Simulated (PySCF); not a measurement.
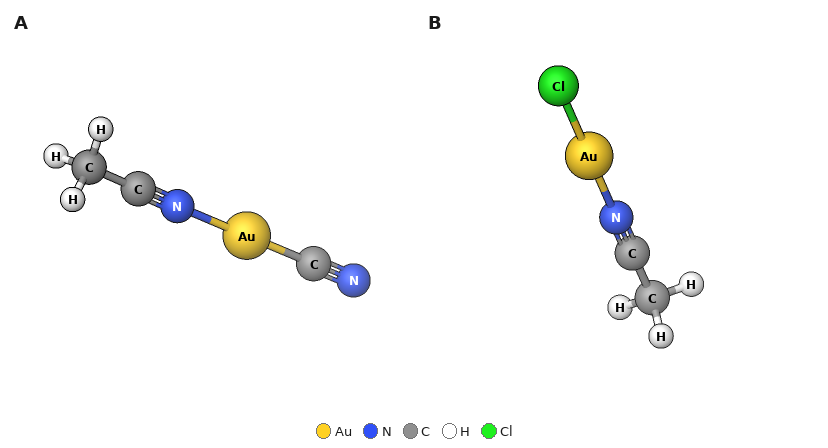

Two related species, optimised with PBE0-D3(BJ)/def2-SVP; properties computed with PySCF 2.14.0. Both: charge 0, singlet.

### Identify both.

A is Au(NCMe)(CN), B is Au(NCMe)Cl.

Compare them. With CAM-B3LYP/def2-SVPD, core potentials on Au: dipole moment (D), HOMO–LUMO gap (eV), HOMO energy (Kohn–Sham orbital) (eV), lowest vertical singlet excitation (eV), mean static polarisability (bohr³). With PBE0-D3(BJ)/def2-SVP: mean Au–N length (Å).

```tsv
quantity	A	B
dipole moment (D)	13.71	11.31
HOMO–LUMO gap (eV)	8.88	8.40
HOMO energy (Kohn–Sham orbital) (eV)	−9.17	−8.33
lowest vertical singlet excitation (eV)	5.84	5.58
mean static polarisability (bohr³)	78.9	80.3
mean Au–N length (Å)	2.024	1.984
```

Each is one conformer, and no frequency run is at hand to confirm it as a minimum.

Timing: 4 timed runs behind this (inputs of 8 to 9 atoms) took 24 s to 2 min of wall time each, on one thread (processor not recorded).
